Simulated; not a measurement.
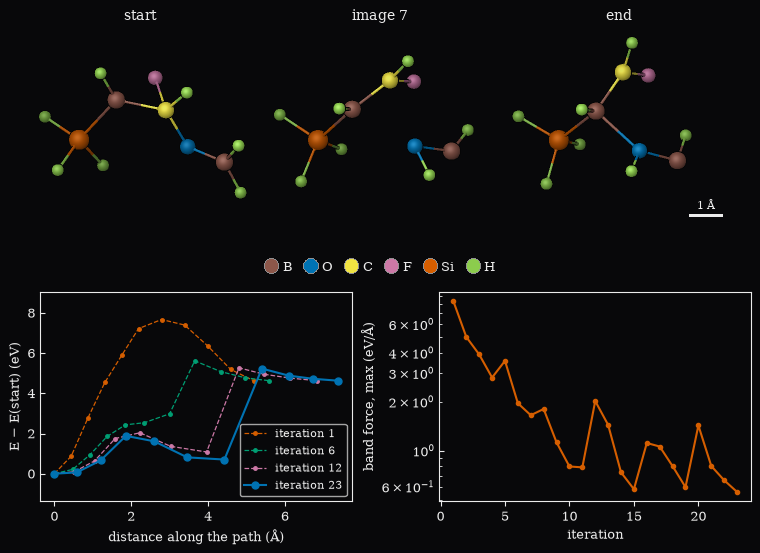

A search for the minimum-energy path of CH7B2FOSi by the nudged elastic band. Images are numbered from 0 (start) to 10 (end). The plot follows the band through its iterations. The picture is a ball-and-stick view, seen at a tilt.

Level of theory: RKS PBE-D4/STO-3G. Set-up: 9 movable images; climbing image from the first iteration; force threshold 0.05 eV/Å; iteration limit 23; optimiser L-BFGS; starting path through a guess of the saddle point.

**Judge this run.**

The result isn't final. The band hadn't converged when the run stopped after 23 iterations. The largest component of the band force went from 8.3 to 0.56 eV/Å. The barrier read from it is provisional, though the highest image hardly moved in the last two iterations. The first iteration put the highest image at 7.67 eV. The energy climbs by 5.23 eV to image 7 and then falls by 0.60 eV, so the end point sits at +4.63 eV.

Limits of the set-up: STO-3G is a minimal basis, so the numbers are rough.

Timing: the PBE-D4/STO-3G path search behind this (13 atoms in its input) lasted 12 min of wall time on one thread of Intel Xeon Platinum 8259CL (Skylake/Cascade Lake). The host was shared, and the program was a development build.
